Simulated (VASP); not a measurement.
# Geometry relaxation, with input and output: TiSi (part 1 of 3)

System: TiSi (Pnma, 8 atoms in the cell).
Method: Kohn-Sham DFT of a periodic cell, PBE, VASP PAW PBE potentials, recommended, no spin polarisation (VASP 6.6.1).

The structure was built on a prototype by a generator; it need not be a known phase.

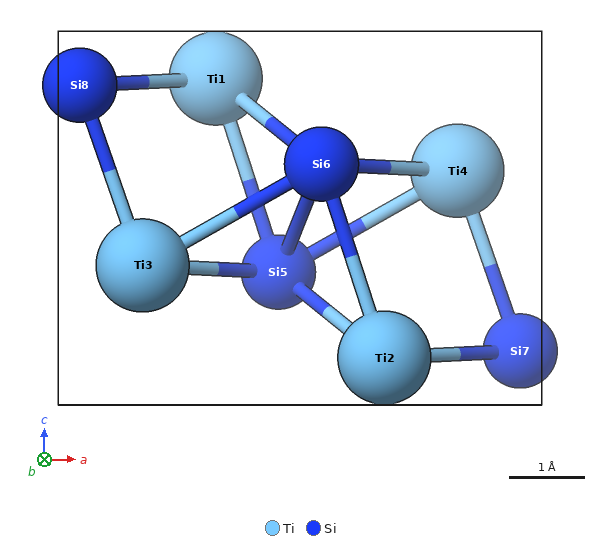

The starting structure (ball-and-stick view of the cell of the calculation, along the b axis; atoms are numbered from 1 in the order of the input).

**INCAR**
```
ALGO = Normal
EDIFF = 1E-6
EDIFFG = -0.01
ENCUT = 520
GGA = PE
IBRION = 2
ISIF = 3
ISMEAR = 0
KPAR = 8
LASPH = T
LCHARG = F
LREAL = F
LWAVE = F
NELM = 120
NSW = 90
PREC = Accurate
SIGMA = 0.1
```

**KPOINTS**
```
k-points
0
Gamma
  6 8 6
```

**POSCAR**
```
TiSi
1.0
    6.5050000000      0.0000000000      0.0000000000
    0.0000000000      3.6430000000      0.0000000000
    0.0000000000      0.0000000000      5.0290000000
Ti Si
4 4
Direct
    0.3255572600      0.7500000000      0.8732849500
    0.6744427400      0.2500000000      0.1267150500
    0.1744427400      0.2500000000      0.3732849500
    0.8255572600      0.7500000000      0.6267150500
    0.4554573400      0.7500000000      0.3554881700
    0.5445426600      0.2500000000      0.6445118300
    0.9554573400      0.7500000000      0.1445118300
    0.0445426600      0.2500000000      0.8554881700
```

Command:
```bash
cat potpaw_PBE.64/Ti_sv/POTCAR potpaw_PBE.64/Si/POTCAR > POTCAR
mpirun -np 8 vasp_std > vasp.out
```

**OSZICAR**
```
N       E                     dE             d eps       ncg     rms          rms(c)
DAV:   1     0.775051373430E+03    0.77505E+03   -0.30958E+04  6080   0.189E+03
DAV:   2     0.422671329395E+02   -0.73278E+03   -0.71762E+03  6080   0.575E+02
DAV:   3    -0.566832287709E+02   -0.98950E+02   -0.95949E+02  9652   0.176E+02
DAV:   4    -0.673317353682E+02   -0.10649E+02   -0.10516E+02  9032   0.527E+01
DAV:   5    -0.679711905633E+02   -0.63946E+00   -0.63789E+00  9214   0.119E+01    0.244E+01
DAV:   6    -0.593343468901E+02    0.86368E+01   -0.74386E+01  8102   0.544E+01    0.653E+00
DAV:   7    -0.592196068195E+02    0.11474E+00   -0.63370E+00  8078   0.155E+01    0.460E+00
DAV:   8    -0.591990221694E+02    0.20585E-01   -0.30946E-01  7342   0.301E+00    0.727E-01
DAV:   9    -0.592027307905E+02   -0.37086E-02   -0.39347E-02  9042   0.995E-01    0.581E-01
DAV:  10    -0.592047191071E+02   -0.19883E-02   -0.49915E-03  7452   0.533E-01    0.131E-01
DAV:  11    -0.592048340186E+02   -0.11491E-03   -0.93652E-04  9098   0.186E-01    0.567E-02
DAV:  12    -0.592048505564E+02   -0.16538E-04   -0.82895E-05  7942   0.701E-02    0.108E-02
DAV:  13    -0.592048469398E+02    0.36166E-05   -0.10410E-05  6664   0.183E-02    0.479E-03
DAV:  14    -0.592048471042E+02   -0.16444E-06   -0.62673E-07  4456   0.651E-03
   1 F= -.59204847E+02 E0= -.59198497E+02  d E =-.592048E+02
       N       E                     dE             d eps       ncg     rms          rms(c)
DAV:   1    -0.592080407793E+02   -0.31938E-02   -0.51703E-01  6590   0.901E+00    0.658E-01
DAV:   2    -0.592095219239E+02   -0.14811E-02   -0.10811E-01  6698   0.259E+00    0.375E-01
DAV:   3    -0.592071195817E+02    0.24023E-02   -0.97917E-03  9456   0.737E-01    0.105E-01
DAV:   4    -0.592071023706E+02    0.17211E-04   -0.25787E-03  8172   0.332E-01    0.563E-02
DAV:   5    -0.592070593420E+02    0.43029E-04   -0.57178E-04  8956   0.171E-01    0.329E-02
DAV:   6    -0.592070692885E+02   -0.99465E-05   -0.12252E-04  8598   0.813E-02    0.136E-02
DAV:   7    -0.592070686227E+02    0.66584E-06   -0.16447E-05  8420   0.253E-02    0.261E-03
DAV:   8    -0.592070691581E+02   -0.53540E-06   -0.86325E-07  4426   0.998E-03
   2 F= -.59207069E+02 E0= -.59200744E+02  d E =-.222205E-02
       N       E                     dE             d eps       ncg     rms          rms(c)
DAV:   1    -0.592071428093E+02   -0.74187E-04   -0.10535E-02  6656   0.129E+00    0.936E-02
DAV:   2    -0.592071745590E+02   -0.31750E-04   -0.21840E-03  6700   0.372E-01    0.537E-02
DAV:   3    -0.592071254683E+02    0.49091E-04   -0.20153E-04  9440   0.106E-01    0.148E-02
DAV:   4    -0.592071246588E+02    0.80951E-06   -0.54141E-05  8196   0.494E-02    0.809E-03
DAV:   5    -0.592071232854E+02    0.13733E-05   -0.11187E-05  7448   0.245E-02    0.429E-03
DAV:   6    -0.592071227826E+02    0.50282E-06   -0.22050E-06  5034   0.116E-02
   3 F= -.59207123E+02 E0= -.59200800E+02  d E =-.227568E-02
       N       E                     dE             d eps       ncg     rms          rms(c)
DAV:   1    -0.592032469219E+02    0.38764E-02   -0.32330E-01  7238   0.921E+00    0.303E-01
DAV:   2    -0.592081542733E+02   -0.49074E-02   -0.73069E-02  6168   0.194E+00    0.150E-01
DAV:   3    -0.592081076621E+02    0.46611E-04   -0.37990E-03  8884   0.503E-01    0.635E-02
DAV:   4    -0.592080709691E+02    0.36693E-04   -0.70909E-04  8782   0.155E-01    0.377E-02
DAV:   5    -0.592080641985E+02    0.67707E-05   -0.14831E-04  9318   0.862E-02    0.154E-02
DAV:   6    -0.592080767093E+02   -0.12511E-04   -0.39216E-05  8748   0.418E-02    0.984E-03
DAV:   7    -0.592080813475E+02   -0.46382E-05   -0.96210E-06  7720   0.157E-02    0.257E-03
DAV:   8    -0.592080817901E+02   -0.44261E-06   -0.73894E-07  4276   0.821E-03
   4 F= -.59208082E+02 E0= -.59201745E+02  d E =-.959007E-03
       N       E                     dE             d eps       ncg     rms          rms(c)
DAV:   1    -0.592062138261E+02    0.18675E-02   -0.13782E-01  7250   0.601E+00    0.197E-01
DAV:   2    -0.592082974655E+02   -0.20836E-02   -0.31029E-02  6162   0.126E+00    0.974E-02
DAV:   3    -0.592082796843E+02    0.17781E-04   -0.16220E-03  8868   0.328E-01    0.412E-02
DAV:   4    -0.592082652258E+02    0.14458E-04   -0.29958E-04  8770   0.101E-01    0.245E-02
DAV:   5    -0.592082633647E+02    0.18612E-05   -0.63045E-05  9332   0.562E-02    0.101E-02
DAV:   6    -0.592082695259E+02   -0.61613E-05   -0.16509E-05  8730   0.271E-02    0.638E-03
DAV:   7    -0.592082719440E+02   -0.24181E-05   -0.37422E-06  5910   0.102E-02    0.150E-03
DAV:   8    -0.592082720998E+02   -0.15580E-06   -0.67625E-07  4042   0.666E-03
   5 F= -.59208272E+02 E0= -.59201926E+02  d E =-.114932E-02
       N       E                     dE             d eps       ncg     rms          rms(c)
DAV:   1    -0.592072512807E+02    0.10207E-02   -0.23760E-01  7192   0.754E+00    0.378E-01
DAV:   2    -0.592088121222E+02   -0.15608E-02   -0.55539E-02  6294   0.178E+00    0.173E-01
DAV:   3    -0.592086074165E+02    0.20471E-03   -0.35012E-03  8860   0.466E-01    0.672E-02
DAV:   4    -0.592085662073E+02    0.41209E-04   -0.10362E-03  8718   0.159E-01    0.296E-02
DAV:   5    -0.592085647152E+02    0.14921E-05   -0.22562E-04  8964   0.902E-02    0.199E-02
DAV:   6    -0.592085758675E+02   -0.11152E-04   -0.38181E-05  8762   0.361E-02    0.118E-02
DAV:   7    -0.592085832624E+02   -0.73948E-05   -0.24137E-05  8036   0.199E-02    0.281E-03
DAV:   8    -0.592085832711E+02   -0.87020E-08   -0.32601E-06  6462   0.990E-03
   6 F= -.59208583E+02 E0= -.59202179E+02  d E =-.311171E-03
       N       E                     dE             d eps       ncg     rms          rms(c)
DAV:   1    -0.592085590486E+02    0.24214E-04   -0.63968E-03  7204   0.124E+00    0.622E-02
DAV:   2    -0.592086019773E+02   -0.42929E-04   -0.15090E-03  6366   0.293E-01    0.288E-02
DAV:   3    -0.592085959520E+02    0.60253E-05   -0.93415E-05  8804   0.767E-02    0.112E-02
DAV:   4    -0.592085951585E+02    0.79353E-06   -0.27759E-05  8676   0.262E-02    0.488E-03
DAV:   5    -0.592085956205E+02   -0.46196E-06   -0.56197E-06  6714   0.147E-02
   7 F= -.59208596E+02 E0= -.59202201E+02  d E =-.323521E-03
       N       E                     dE             d eps       ncg     rms          rms(c)
DAV:   1    -0.592081411814E+02    0.45398E-03   -0.45367E-02  7342   0.331E+00    0.119E-01
DAV:   2    -0.592087865549E+02   -0.64537E-03   -0.99453E-03  6168   0.714E-01    0.641E-02
DAV:   3    -0.592087668750E+02    0.19680E-04   -0.54587E-04  8788   0.193E-01    0.277E-02
DAV:   4    -0.592087604202E+02    0.64548E-05   -0.10694E-04  8818   0.595E-02    0.144E-02
DAV:   5    -0.592087606414E+02   -0.22117E-06   -0.24782E-05  9292   0.339E-02    0.728E-03
DAV:   6    -0.592087635967E+02   -0.29553E-05   -0.49486E-06  6014   0.161E-02    0.353E-03
DAV:   7    -0.592087645869E+02   -0.99024E-06   -0.13237E-06  4000   0.868E-03
   8 F= -.59208765E+02 E0= -.59202365E+02  d E =-.168966E-03
       N       E                     dE             d eps       ncg     rms          rms(c)
DAV:   1    -0.592086865625E+02    0.77034E-04   -0.68640E-03  7344   0.129E+00    0.458E-02
DAV:   2    -0.592087829631E+02   -0.96401E-04   -0.14933E-03  6174   0.277E-01    0.248E-02
DAV:   3    -0.592087800276E+02    0.29354E-05   -0.82245E-05  8802   0.750E-02    0.107E-02
DAV:   4    -0.592087792649E+02    0.76272E-06   -0.15945E-05  8202   0.231E-02    0.570E-03
DAV:   5    -0.592087794255E+02   -0.16055E-06   -0.28502E-06  5264   0.136E-02
   9 F= -.59208779E+02 E0= -.59202378E+02  d E =-.183805E-03
       N       E                     dE             d eps       ncg     rms          rms(c)
DAV:   1    -0.592088287829E+02   -0.49518E-04   -0.36713E-03  6128   0.554E-01    0.425E-02
DAV:   2    -0.592088447648E+02   -0.15982E-04   -0.48594E-04  6694   0.157E-01    0.265E-02
DAV:   3    -0.592088310442E+02    0.13721E-04   -0.47796E-05  9022   0.596E-02    0.265E-03
DAV:   4    -0.592088315800E+02   -0.53582E-06   -0.68968E-06  6792   0.210E-02
  10 F= -.59208832E+02 E0= -.59202442E+02  d E =-.521546E-04
```

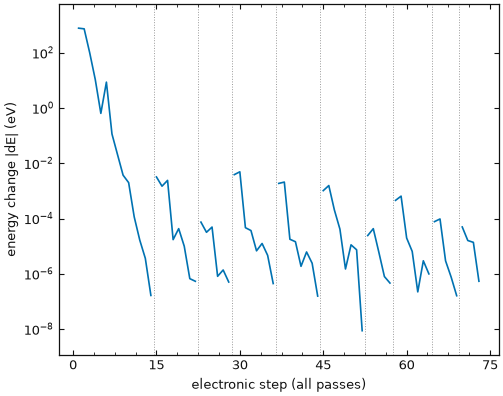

Convergence of the self-consistent field: energy change |dE| against the electronic step. Each stretch between dotted lines is the SCF of one geometry step of a relaxation. The 10 ionic steps take 4 to 14 electronic steps each. The density is held fixed in the first few steps, and dE rises again when its update begins.

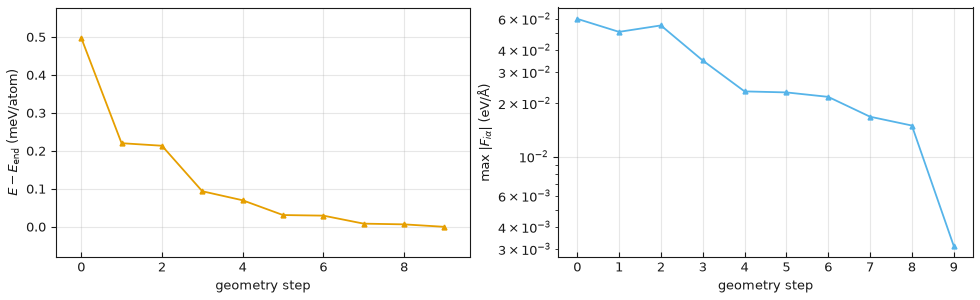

Progress of the relaxation, step by step (steps are counted from 0). After 9 geometry steps the energy has fallen by 0.5 meV per atom. The largest force component goes from 0.06 to 0.0031 eV/Å. The largest moves relative to the cell, 0.014 Å, are those of Ti1, Ti2, Ti3 and Ti4. By element the largest moves are Ti 0.014 Å, Si 0.007 Å.  (Atoms are counted from 1 in the order of the input.)

**Parts of OUTCAR**
```
EDIFF = 1E-6
   EDIFFG = -0.01
   ENCUT = 520
   GGA = PE
   IBRION = 2
   ISIF = 3
   ISMEAR = 0
   LASPH = T
   LREAL = F
   NELM = 120
   NSW = 90
   PREC = Accurate

 ion  position               nearest neighbor table
   1  0.326  0.750  0.873-   5 2.57   8 2.58   8 2.58   6 2.58   6 2.58   5 2.74   7 2.77
   2  0.674  0.250  0.127-   6 2.57   7 2.58   7 2.58   5 2.58   5 2.58   6 2.74   8 2.77
   3  0.174  0.250  0.373-   8 2.57   5 2.58   5 2.58   7 2.58   7 2.58   8 2.74   6 2.77
   4  0.826  0.750  0.627-   7 2.57   6 2.58   6 2.58   8 2.58   8 2.58   7 2.74   5 2.77
   5  0.455  0.750  0.355-   6 2.40   6 2.40   1 2.57   3 2.58   3 2.58   2 2.58   2 2.58   1 2.74
                             4 2.77
   6  0.545  0.250  0.645-   5 2.40   5 2.40   2 2.57   4 2.58   4 2.58   1 2.58   1 2.58   2 2.74
                             3 2.77
   7  0.955  0.750  0.145-   8 2.40   8 2.40   4 2.57   2 2.58   2 2.58   3 2.58   3 2.58   4 2.74
                             1 2.77
   8  0.045  0.250  0.855-   7 2.40   7 2.40   3 2.57   1 2.58   1 2.58   4 2.58   4 2.58   3 2.74
                             2 2.77

  LATTYP: Found a simple orthorhombic cell.
 ALAT       =     3.6430000000
 B/A-ratio  =     1.3804556684
 C/A-ratio  =     1.7856162503

  Lattice vectors:

 A1 = (   0.0000000000,   3.6430000000,   0.0000000000)
 A2 = (   0.0000000000,   0.0000000000,   5.0290000000)
 A3 = (   6.5050000000,   0.0000000000,   0.0000000000)

Analysis of symmetry for initial positions (statically):
=====================================================================
 Subroutine PRICEL returns:
 Original cell was already a primitive cell.

 Routine SETGRP: Setting up the symmetry group for a
 simple orthorhombic supercell.

 Subroutine GETGRP returns: Found  8 space group operations
 (whereof  2 operations were pure point group operations)
 out of a pool of  8 trial point group operations.

The static configuration has the point symmetry S_2 .
 The point group associated with its full space group is D_2h.

Analysis of symmetry for dynamics (positions and initial velocities):
=====================================================================
 Subroutine PRICEL returns:
 Original cell was already a primitive cell.

 Routine SETGRP: Setting up the symmetry group for a
 simple orthorhombic supercell.

 Subroutine GETGRP returns: Found  8 space group operations
 (whereof  2 operations were pure point group operations)
 out of a pool of  8 trial point group operations.

The dynamic configuration has the point symmetry S_2 .
 The point group associated with its full space group is D_2h.

 Subroutine INISYM returns: Found  8 space group operations
 (whereof  2 operations are pure point group operations),
 and found     1 'primitive' translations

----------------------------------------------------------------------------------------

                                     Primitive cell

  volume of cell :     119.1758

  direct lattice vectors                    reciprocal lattice vectors
     6.505000000  0.000000000  0.000000000     0.153727902  0.000000000  0.000000000
     0.000000000  3.643000000  0.000000000     0.000000000  0.274499039  0.000000000
     0.000000000  0.000000000  5.029000000     0.000000000  0.000000000  0.198846689

  length of vectors
     6.505000000  3.643000000  5.029000000     0.153727902  0.274499039  0.198846689

  position of ions in fractional coordinates (direct lattice)
     0.325557260  0.750000000  0.873284950
     0.674442740  0.250000000  0.126715050
     0.174442740  0.250000000  0.373284950
     0.825557260  0.750000000  0.626715050
     0.455457340  0.750000000  0.355488170
     0.544542660  0.250000000  0.644511830
     0.955457340  0.750000000  0.144511830
     0.044542660  0.250000000  0.855488170

  ion indices of the primitive-cell ions
   primitive index   ion index
                 1           1
                 2           2
                 3           3
                 4           4
                 5           5
                 6           6
                 7           7
                 8           8

----------------------------------------------------------------------------------------

 KPOINTS: k-points

Automatic generation of k-mesh.
 Grid dimensions read from file:
 generate k-points for:    6    8    6

 Generating k-lattice:

  Cartesian coordinates                     Fractional coordinates (reciprocal lattice)
     0.025621317  0.000000000  0.000000000     0.166666667  0.000000000  0.000000000
     0.000000000  0.034312380  0.000000000     0.000000000  0.125000000  0.000000000
     0.000000000  0.000000000  0.033141115     0.000000000  0.000000000  0.166666667

  Length of vectors
     0.025621317  0.034312380  0.033141115

  Shift w.r.t. Gamma in fractional coordinates (k-lattice)
     0.000000000  0.000000000  0.000000000

 Subroutine IBZKPT returns following result:
 ===========================================

 Found     80 irreducible k-points:

 Following reciprocal coordinates:
            Coordinates               Weight
  0.000000  0.000000  0.000000      1.000000
  0.166667  0.000000  0.000000      2.000000
  0.333333  0.000000  0.000000      2.000000
  0.500000  0.000000  0.000000      1.000000
  0.000000  0.125000  0.000000      2.000000
  0.166667  0.125000  0.000000      4.000000
  0.333333  0.125000  0.000000      4.000000
  0.500000  0.125000  0.000000      2.000000
  0.000000  0.250000  0.000000      2.000000
  0.166667  0.250000  0.000000      4.000000
  0.333333  0.250000  0.000000      4.000000
  0.500000  0.250000  0.000000      2.000000
  0.000000  0.375000  0.000000      2.000000
  0.166667  0.375000  0.000000      4.000000
  0.333333  0.375000  0.000000      4.000000
  0.500000  0.375000  0.000000      2.000000
  0.000000  0.500000  0.000000      1.000000
  0.166667  0.500000  0.000000      2.000000
  0.333333  0.500000  0.000000      2.000000
  0.500000  0.500000  0.000000      1.000000
  0.000000  0.000000  0.166667      2.000000
  0.166667  0.000000  0.166667      4.000000
  0.333333  0.000000  0.166667      4.000000
  0.500000  0.000000  0.166667      2.000000
 [... further k-points ...]
```

Run time: the PBE cell relaxation behind this (8 atoms in its input) took 3.2 min of wall time on 8 MPI ranks of Intel Xeon Platinum 8488C (Sapphire Rapids). The host was shared with other jobs.
